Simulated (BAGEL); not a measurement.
# AlH3Br− (SMILES [H][Al-]([H])([H])[Br]): HF/STO-3G (density fitting with qzvpp-jkfit)

Aim: the energy change on altering one bond length of AlH3Br− at HF/STO-3G (density fitting with qzvpp-jkfit), from 2 runs. 

The calculation is run with BAGEL 1.2.2.

7 further runs of the same task are left out: 2 for a known fault of the program, 4 that didn't finish, 1 set aside as unsound or not needed.

### Step 1. The structure to begin with

AlH3Br− has 5 atoms, charge -1, and is taken as a singlet. SMILES: `[H][Al-]([H])([H])[Br]`. Geometry: a GFN2-xTB relaxation, a rough one for these elements and not checked as a minimum.

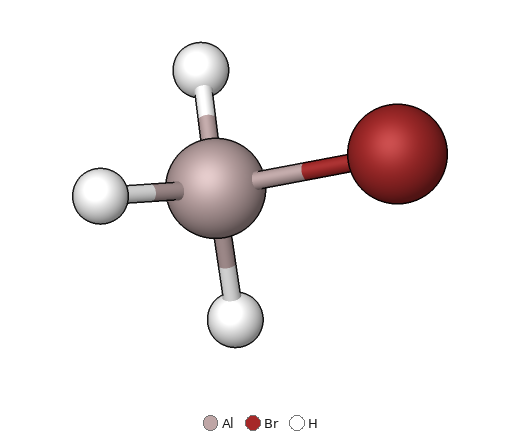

Viewed from a chosen angle; aluminium light grey, bromine red, hydrogen white.

### Step 2. The energy at HF/STO-3G (density fitting with qzvpp-jkfit)

File hf.json:

```json
{ "bagel" : [

{
  "title" : "molecule",
  "basis" : "sto-3g",
  "df_basis" : "qzvpp-jkfit",
  "angstrom" : true,
  "geometry" : [
    { "atom" : "Al", "xyz" : [      -0.000300,       0.001740,      -0.181290 ] },
    { "atom" : "Br", "xyz" : [       0.010960,      -0.019430,       2.122010 ] },
    { "atom" : "H", "xyz" : [       1.531680,       0.011070,      -0.658080 ] },
    { "atom" : "H", "xyz" : [      -0.775330,       1.332460,      -0.627330 ] },
    { "atom" : "H", "xyz" : [      -0.767010,      -1.325840,      -0.655310 ] }
  ]
},

{
  "title" : "hf",
  "charge" : -1
},

{
  "title" : "print",
  "file" : "orbitals.molden",
  "orbitals" : true
}

]}
```

Command:

```console
$ BAGEL_NUM_THREADS=1 BAGEL hf.json > hf.out
```

The program printed:

```text
* using 1 threads per process

  ===============================================================
  ===============================================================

  *** Geometry ***

  { "atom" : "Al", "xyz" : [     -0.000567,      0.003288,     -0.342588 ] },
  { "atom" : "Br", "xyz" : [      0.020711,     -0.036717,      4.010018 ] },
  { "atom" : "H", "xyz" : [      2.894456,      0.020919,     -1.243591 ] },
  { "atom" : "H", "xyz" : [     -1.465161,      2.517984,     -1.185482 ] },
  { "atom" : "H", "xyz" : [     -1.449439,     -2.505474,     -1.238356 ] },

  Number of auxiliary basis functions:      448

  Since a DF basis is specified, we compute 2- and 3-index integrals:
    o Being stored without compression. Storage requirement is 0.003 GB

  Number of basis functions:       30
  Number of electrons      :       51

    * METHOD: MOLECULE                             0.99

  *** RHF ***

  === Nuclear Repulsion ===
   135.5414203926

      * DIIS with orbital gradients will be used.

  === RHF iteration (sto-3g) ===
      0      -2785.35269131          0.00710768           0.13
      1      -2785.37603719          0.00150640           0.07
      2      -2785.37718244          0.00029430           0.18
      3      -2785.37722869          0.00001287           0.16
      4      -2785.37722877          0.00000111           0.11
      5      -2785.37722877          0.00000014           0.13
      6      -2785.37722877          0.00000002           0.08
      7      -2785.37722877          0.00000000           0.10
    * SCF iteration converged.

    * Permanent dipole moment:
           (   -0.009427,     0.011970,    -1.337558) a.u.

    * METHOD: HF                                   1.74

    * METHOD: PRINT                                0.00

  ===============================================================
```

It took 3.9 s on 1 thread of Intel Xeon at 2.50GHz (Skylake/Cascade Lake), shared host.

### Step 3. The distorted shape at the same level

File job.json:

```json
{ "bagel" : [

{
  "title" : "molecule",
  "basis" : "sto-3g",
  "df_basis" : "qzvpp-jkfit",
  "angstrom" : true,
  "geometry" : [
    { "atom" : "Al", "xyz" : [   -0.001989,    0.004915,   -0.526746 ] },
    { "atom" : "Br", "xyz" : [    0.010960,   -0.019430,    2.122010 ] },
    { "atom" : "H", "xyz" : [    1.529991,    0.014245,   -1.003536 ] },
    { "atom" : "H", "xyz" : [   -0.777019,    1.335635,   -0.972786 ] },
    { "atom" : "H", "xyz" : [   -0.768699,   -1.322665,   -1.000766 ] }
  ]
},
{
  "title" : "hf",
  "charge" : -1
},
{
  "title" : "print",
  "file" : "orbitals.molden",
  "orbitals" : true
}

]}
```

Command:

```console
$ BAGEL_NUM_THREADS=1 BAGEL job.json > job.out
```

The program printed:

```text
* using 1 threads per process

  ===============================================================
  ===============================================================

  *** Geometry ***

  { "atom" : "Al", "xyz" : [     -0.003759,      0.009288,     -0.995406 ] },
  { "atom" : "Br", "xyz" : [      0.020711,     -0.036717,      4.010018 ] },
  { "atom" : "H", "xyz" : [      2.891264,      0.026919,     -1.896408 ] },
  { "atom" : "H", "xyz" : [     -1.468353,      2.523984,     -1.838299 ] },
  { "atom" : "H", "xyz" : [     -1.452631,     -2.499475,     -1.891174 ] },

  Number of auxiliary basis functions:      448

  Since a DF basis is specified, we compute 2- and 3-index integrals:
    o Being stored without compression. Storage requirement is 0.003 GB

  Number of basis functions:       30
  Number of electrons      :       51

    * METHOD: MOLECULE                             0.32

  *** RHF ***

  === Nuclear Repulsion ===
   120.3609302074

      * DIIS with orbital gradients will be used.

  === RHF iteration (sto-3g) ===
      0      -2785.32024523          0.00797492           0.05
      1      -2785.35109459          0.00184902           0.04
      2      -2785.35281438          0.00037005           0.04
      3      -2785.35288591          0.00001858           0.05
      4      -2785.35288604          0.00000179           0.05
      5      -2785.35288604          0.00000023           0.04
      6      -2785.35288604          0.00000001           0.04
      7      -2785.35288604          0.00000000           0.04
    * SCF iteration converged.

    * Permanent dipole moment:
           (   -0.007565,     0.008806,    -0.994395) a.u.

    * METHOD: HF                                   0.64

    * METHOD: PRINT                                0.00

  ===============================================================
```

It took 1.6 s on 1 thread of Intel Xeon at 2.50GHz (Skylake/Cascade Lake), shared host.

### Step 4. Outcome

Level: HF/STO-3G (density fitting with qzvpp-jkfit).

```
                                                              quantity           value
                                             first shape: total energy  -2785.37723 Eh
                                              first shape: HOMO energy        -1.31 eV
                                              first shape: LUMO energy        19.32 eV
    first shape: HOMO–LUMO gap (to an unbound level, set by the basis)        20.63 eV
                                         distorted shape: total energy  -2785.35289 Eh
                                          distorted shape: HOMO energy        -0.80 eV
                                          distorted shape: LUMO energy        16.01 eV
distorted shape: HOMO–LUMO gap (to an unbound level, set by the basis)        16.81 eV
   energy change with the Al1–Br2 bond stretched from 2.303 to 2.649 Å        0.662 eV
```

With the Al1–Br2 bond stretched from 2.303 to 2.649 Å the energy rises by 0.66 eV (15.3 kcal/mol). The first shape isn't relaxed at this level, so the change isn't measured from a minimum. The minimal basis adds a large error of its own.
